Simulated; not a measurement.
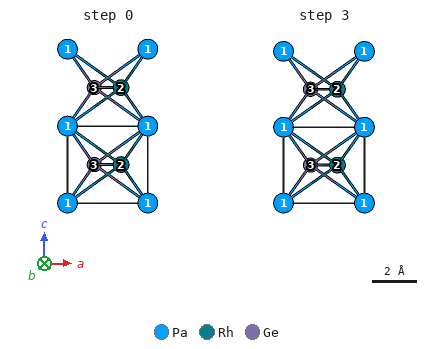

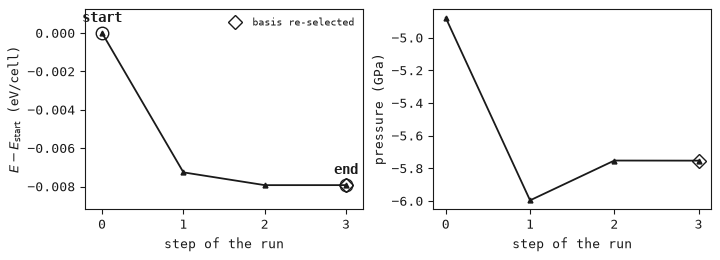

First and last geometry of a relaxation of a crystal of PaGeRh (built on the BaPtSb type) (coarse preliminary run), with the history of the run. A ball-and-stick model of the cell of the calculation, repeated 1 × 1 × 2 with one cell outlined, seen along the b axis.

Case: volume 18.970 Å^3/atom.

The calculation used DFT LDA, scalar-relativistic, plane waves, PAW. Set-up: plane-wave cutoff 420 eV; k-point mesh 6 × 6 × 4; occupations gaussian; smearing width 0.05 eV; collinear spin; cell relaxed at fixed volume; force threshold 0.04 eV/Å; at most 40 steps.

Q: What do the curves and the structures tell?

A: It converged. The atoms keep their places relative to the cell (all moves are under 0.005 Å). The drawn cell changes at constant volume: a = b 4.294 → 4.326 Å (+0.7 %), c 3.564 → 3.512 Å (−1.5 %). Some distances before and after: Pa1–Pa1 3.564 → 3.512 Å, Rh2–Ge3 2.479 → 2.497 Å. The space group stays P-6m2 (No. 187). After 2 accepted moves (3 points after the start) the energy has fallen by 7.9 meV per cell of the calculation. All forces vanish by symmetry, so only the cell relaxes. Pressure: −4.88 GPa at the start and −5.75 GPa at the end. At 1 point the geometry stayed and the basis and grid were re-selected for the new cell (energy shift of less than 0.05 meV per cell of the calculation at most each time). The program noted that the starting moments weren't kept. The run took of the order of 70 core-seconds on a shared host.

```tsv
step	E − E(0), meV/atom	pressure, GPa	note
0	0.00	-4.88	
1	-2.42	-6.00	
2	-2.64	-5.75	
3	-2.64	-5.75	same geometry, new basis
```

Limits of the set-up: the k-point mesh is coarse for a cell with partly filled bands.
